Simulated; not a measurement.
# Stack of Al2S2 under honeycomb GeS, upper layer turned by 180° in a perpendicular field, part 4 of 4

What dipole does a perpendicular field induce in the stack of Al2S2 under honeycomb GeS, upper layer turned by 180°, and does the gap follow? A positive field points along +c.

Plane-wave DFT, PBE-D3(BJ), built-in PAW (the session's first sound run).

So far. Step 20 (Same geometry, cutoff 420 eV, functional HSE06 (run 2)): The dipole is -0.0138 e·Å. Step 22 (Response at this level): The induced dipole is that of a conductor 9.90 Å thick.

## Step 23: The same run with other settings

This step: plane-wave DFT, PBE-D3(BJ), built-in PAW.

A run with a changed input: it repeats the earlier run at 0.05 V/Å with efield.dipole_correction from true to false and efield.amplitude from 0.05 to 0.02.

The input, input.yaml:

```yaml
crystal:
  lattice:
    - [3.5210192079, 0.0, 0.0]
    - [-1.7605096039, 3.0492920812, 0.0]
    - [0.0, 0.0, 27.2088996152]
  atoms:
    - { symbol: S, position: [0.3333333333, 0.6666666667, 0.3307741264] }
    - { symbol: Al, position: [0.0, 0.0, 0.3707717569] }
    - { symbol: Al, position: [0.0, 0.0, 0.4655268202] }
    - { symbol: S, position: [0.3333333333, 0.6666666667, 0.5054108002] }
    - { symbol: S, position: [0.6666666667, 0.3333333333, 0.619863543] }
    - { symbol: Ge, position: [0.0, 0.0, 0.6692258736] }
kpoints:
  mp_grid: { grid: [18, 18, 1] }
  band_path:
    path: [[0, 0, 0], [0.5, 0, 0], [0.33333333, 0.33333333, 0], [0, 0, 0]]
    npoints: 16
hamiltonian:
  xc: pbe
  dispersion: d3bj
scf:
  occupations: { method: fermi_dirac, width: 0.05 }
  convergence: { dr2_threshold: 1.0e-10 }
efield:
  axis: 3
  dipole_correction: false
  ramp_position: 0.97
  ramp_width: 0.06
  amplitude: 0.02
output:
  write_potential: true
  write_density: true
  volumetric_format: npy
```

Command:

```
> dft run input.yaml --threads 4 --pin off --max-ram 6144MiB --backend cpu --events-out ev --progress --plain --runs-dir out
```

Numbers of over 12 decimals in the logs are rounded to 6 here.

Output:

```text
[...]
Crystal: 6 atoms, lattice volume = 292.132 Å³
Basis set: ecut = 420 eV, 5653 PW (Γ)
Bands: 25, of which v1, the nominal top of the filled ones, is band 19 counted from 1 (18 counted from 0)
Symmetry: 6 space group operations
[...]
k-points: 37 of 324 (time reversal used)
[...]
SCF iter   1: F=—  HF=-8081.486008 eV  |F-HF|=—  |Δ(HF+E_count)|=         —  Δρ=1.78e-3  dr2=5.07e-2  ethr=1.77e-3  p=0.058 e·Å  V_vac-E_F(+/−)=4.98/4.56 eV  ⟨swp⟩=9.2  Hψ=5657  notcnv=0
[...]
SCF iter  12: F=-8081.476667 eV  HF=-8081.476667 eV  |F-HF|=1.27e-11  |Δ(HF+E_count)|=  4.73e-10  Δρ=4.48e-8  dr2=1.48e-11  ethr=1.00e-12  p=0.086 e·Å  V_vac-E_F(+/−)=4.90/4.52 eV  ⟨swp⟩=9.0  Hψ=2598  notcnv=0
SCF 1 converged in 12 iterations: F = -8081.476667 eV  dr2 = 1.48e-11
[...]
SCF converged after 12 iterations
Free energy (F): -8081.476667 eV
[...]
Internal energy: -8081.476667 eV  (E = F + TS)
E sigma→0 (E₀):  -8081.476667 eV
Fermi energy:    0.048135 eV
Dipole field:    D = 0.053056 V/Å  (p = 0.085654 e·Å, saw-weighted)
Work function:   not extracted (applied field tilts the vacuum); planar V_es + V_field profile in the machine report
[...]
--- Band table (eV; the first three rows and the last of 37) ---
  k-point 0: bands = [... 15 lower, -1.8469, -1.7877, -1.7877, -0.9536, 1.6111, 2.7658, 3.4235, 3.7626, ... 2 higher]
  k-point 1: bands = [... 15 lower, -2.1042, -1.8417, -1.7116, -0.9402, 1.7971, 2.9300, 3.6077, 3.6655, ... 2 higher]
  k-point 2: bands = [... 15 lower, -2.2845, -1.9892, -1.6153, -0.9212, 2.0814, 3.2529, 3.5562, 3.7928, ... 2 higher]
  k-point 36: bands = [... 15 lower, -3.4192, -2.8479, -2.0360, -1.7440, 0.9554, 1.4523, 3.3142, 3.4863, ... 2 higher]
```

Elapsed: 13 s, on 4 threads of Arm Neoverse V1, shared host; peak memory 0.69 GiB; 52 s of CPU time.

| quantity | this run | earlier run | difference |
| --- | --- | --- | --- |
| dipole along the normal (e·Å) | 0.08565 | 0.07185 | 0.014 |
| gap along the path (eV) | 1.871 | 1.885 | -0.014 |
| smallest direct gap along the path (eV) | 2.429 | 2.412 | 0.018 |
| gap on the k-mesh (eV) | 1.872 | 1.886 | -0.014 |

The applied field differs, and the slope found earlier predicts a dipole of 0.0539 e·Å; this run gives 0.0857 e·Å, 0.032 e·Å more.

With the dipole correction off, the periodic images add a field of their own to the typed one.

Besides the dipole, what moves beyond 0.01 in its unit (for the dipole 0.5 % and 5e-5 e·Å): smallest direct gap along the path (+0.0177 eV), gap along the path (-0.014 eV) and gap on the k-mesh (-0.014 eV).

These numbers are not those of the isolated slab.

## Step 24: A changed input: scf.mixing.preconditioner = "local_kerker"

Another changed input: it repeats the earlier run at 0.05 V/Å with scf.mixing.preconditioner to local_kerker.

Edit input.yaml of step 23 so:

```diff
@@ -23,8 +23,9 @@
   convergence: { dr2_threshold: 1.0e-10 }
+  mixing: { preconditioner: local_kerker }
 efield:
   axis: 3
-  dipole_correction: false
+  dipole_correction: true
   ramp_position: 0.97
   ramp_width: 0.06
-  amplitude: 0.02
+  amplitude: 0.05
 output:
```

Output:

```text
[...]
Crystal: 6 atoms, lattice volume = 292.132 Å³
Basis set: ecut = 420 eV, 5653 PW (Γ)
Bands: 25, of which v1, the nominal top of the filled ones, is band 19 counted from 1 (18 counted from 0)
Symmetry: 6 space group operations
[...]
k-points: 37 of 324 (time reversal used)
[...]
SCF iter   1: F=—  HF=-8082.248518 eV  |F-HF|=—  |Δ(HF+E_count)|=         —  Δρ=2.69e-2  dr2=3.19e0  ethr=3.10e-3  p=0.035 e·Å  D=2.14e-2 V/Å  ΔV_dip=-0.58 eV  dr2_dipole=6.02e-2  V_vac-E_F(+/−)=6.22/5.56 eV  ⟨swp⟩=8.8  Hψ=5563  notcnv=0
[...]
SCF iter  18: F=-8081.477123 eV  HF=-8081.477123 eV  |F-HF|=3.27e-11  |Δ(HF+E_count)|=   1.80e-9  Δρ=4.89e-8  dr2=9.60e-12  ethr=1.00e-12  p=0.072 e·Å  D=4.45e-2 V/Å  ΔV_dip=-1.21 eV  dr2_dipole=4.24e-13  V_vac-E_F(+/−)=4.74/4.70 eV  ⟨swp⟩=10.3  Hψ=2724  notcnv=0
SCF 1 converged in 18 iterations: F = -8081.477123 eV  dr2 = 9.60e-12
[...]
SCF converged after 18 iterations
[...]
Free energy (F): -8081.477123 eV
[...]
Internal energy: -8081.477123 eV  (E = F + TS)
E sigma→0 (E₀):  -8081.477123 eV
Fermi energy:    0.048940 eV
Dipole field:    D = 0.044508 V/Å  (p = 0.071854 e·Å, saw-weighted, corrected)
Work function:   not extracted (applied field tilts the vacuum); planar V_es + V_field profile in the machine report
[...]
--- Band table (eV; the first three rows and the last of 37) ---
  k-point 0: bands = [... 15 lower, -1.8523, -1.8077, -1.8077, -0.9592, 1.5880, 2.7767, 3.4325, 3.7418, ... 2 higher]
  k-point 1: bands = [... 15 lower, -2.1214, -1.8616, -1.7193, -0.9456, 1.7737, 2.9410, 3.6165, 3.6452, ... 2 higher]
  k-point 2: bands = [... 15 lower, -2.2740, -2.0089, -1.6221, -0.9263, 2.0577, 3.2594, 3.5400, 3.8020, ... 2 higher]
  k-point 36: bands = [... 15 lower, -3.4100, -2.8383, -2.0546, -1.7377, 0.9646, 1.4313, 3.3232, 3.4668, ... 2 higher]
```

Elapsed: 16 s, on 4 threads; peak memory 0.68 GiB.

This step gave:

| Property | Result |
| --- | --- |
| gap on the k-mesh | 1.886 eV |
| dipole along the normal | 0.07185 e·Å |
| gap along the path | 1.885 eV |
| smallest direct gap along the path | 2.412 eV |
| gap, the smaller of path and mesh | 1.885 eV |

The electronic bands at the labelled points (eV, zero at the Fermi level of the run, which the smearing sets inside the gap):

| point | band 16 | band 17 | band 18 | band 19 | band 20 | band 21 | band 22 | band 23 |
| --- | --- | --- | --- | --- | --- | --- | --- | --- |
| Γ | -1.90 | -1.86 | -1.86 | -1.01 | 1.54 | 2.73 | 3.38 | 3.69 |
| M | -3.17 | -3.15 | -2.19 | -1.92 | 0.92 | 1.15 | 2.49 | 2.67 |
| K | -3.46 | -2.89 | -2.10 | -1.79 | 0.92 | 1.38 | 3.27 | 3.42 |
| Γ | -1.90 | -1.86 | -1.86 | -1.01 | 1.54 | 2.73 | 3.38 | 3.69 |

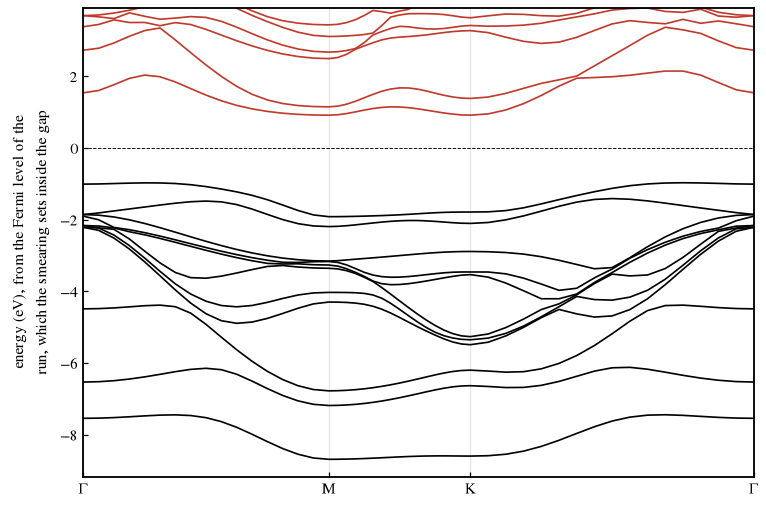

Electronic bands along the path; lines of filled and empty bands in two colours.

| quantity | this run | earlier run | difference |
| --- | --- | --- | --- |
| dipole along the normal (e·Å) | 0.07185 | 0.07185 | 5.7e-6 |
| gap along the path (eV) | 1.885 | 1.885 | -5.0e-6 |
| smallest direct gap along the path (eV) | 2.412 | 2.412 | 8.0e-6 |
| gap on the k-mesh (eV) | 1.886 | 1.886 | -5.7e-6 |

Nothing in the table moves by 0.01 in its unit (for the dipole 0.5 % and 5e-5 e·Å). The run took 18 SCF cycles against 16.

On this path the gap is indirect, 1.88 eV, with the valence top between K and Γ and the conduction bottom at M. The least direct gap is 2.41 eV.

## Step 25: Outcome

| Property | Result |
| --- | --- |
| gap without field | 1.91 eV |
| ionisation energy, upper face | 5.36 eV |
| electron affinity, upper face | 3.45 eV |
| step between the vacuum levels | -0.706 eV |
| equivalent conductor thickness, atoms held | 10.1 Å |
| equivalent conductor thickness, LDA | 10.2 Å |
| equivalent conductor thickness, PBE | 10.1 Å |
| equivalent conductor thickness, r2SCAN | 9.93 Å |
| equivalent conductor thickness, HSE06 | 9.90 Å |

What this shows: The induced dipole equals that of a perfect conductor 10.10 Å thick, while the outer atoms lie 9.21 Å apart; an out-of-plane ε follows only once a thickness t is chosen, by 1 − 1/ε = 10.10 Å / t. The two faces differ: the vacuum level above lies 0.71 eV lower than the one below. The gap goes from 1.91 eV to 1.69 eV at 0.3 V/Å. Across the functionals the thickness runs from 9.90 to 10.18 Å; those runs use a coarser k-mesh, so they are to be compared with each other. Semilocal functionals give gaps that are too small, and excitons are not included. Spin-orbit coupling is left out.

[Logs are printed without paths, hosts, clocks, repeated set-up lines and the standing remarks that a program may print on its own settings, such as how far it seeks lower states.]

[Hosts, paths, dates, database ids (printed as entryN), source tags and the programs' standing remarks are cut or masked in the printed files.]

[Maps of the electrostatic potential energy from the program leave out the sawtooth potential of an applied field or a dipole correction, so their vacuum need not be flat; planar profiles and work functions include it.]
